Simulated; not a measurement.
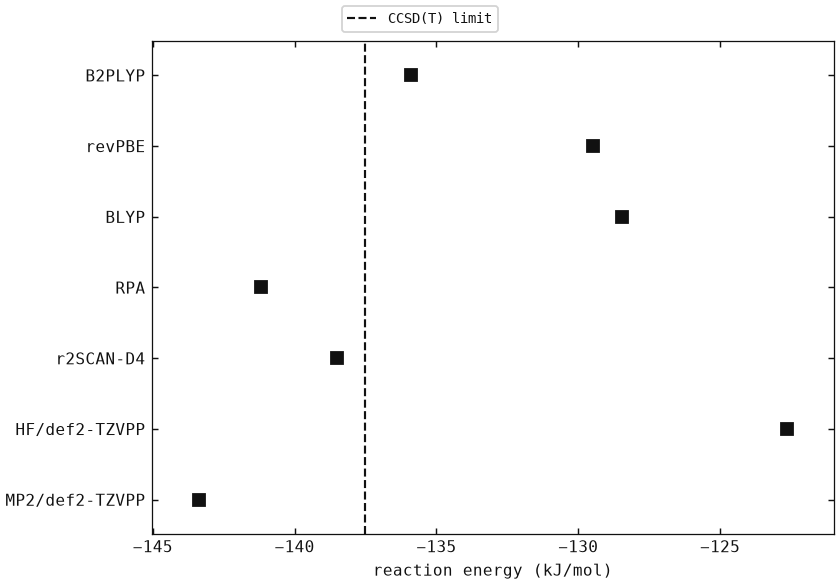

Electronic reaction energy of CH₅B₂Cl (BB(C)Cl) + AlNH₃SF ([NH2][Al]([F])[SH]) → AlBNH₄SF (B[NH][Al]([F])[SH]) + CH₄BCl (CBCl) (SMILES in brackets) at several levels (functionals in def2-TZVPP unless a basis is named), isolated molecules at PBE0-D4 triple-zeta geometries, minima by their frequencies, no zero-point or thermal terms. The line is frozen-core CCSD(T) at the basis limit (MP2 extrapolated from triple and quadruple zeta, plus CCSD(T) less MP2 in a smaller set). B2PLYP and RPA hold a correlation term that converges slowly with the basis, so part of the distance to the limit is basis error. No dispersion term is added to B2PLYP, revPBE and BLYP. The distance of MP2/def2-TZVPP to the limit includes basis error.

### Which level comes closest to the line (CCSD(T) limit), and which misses most?

Closest r2SCAN-D4 (−138.5 kJ/mol), against −137.5 kJ/mol; farthest HF/def2-TZVPP (−122.6 kJ/mol).

### Give the values.

```tsv
level	kJ/mol	less CCSD(T) limit
B2PLYP	−135.9	1.6
revPBE	−129.5	8.0
BLYP	−128.5	9.0
RPA	−141.2	−3.7
r2SCAN-D4	−138.5	−1.0
HF/def2-TZVPP	−122.6	14.9
MP2/def2-TZVPP	−143.4	−5.9
CCSD(T) limit	−137.5	0.0
```

Note: one conformer of each flexible molecule.
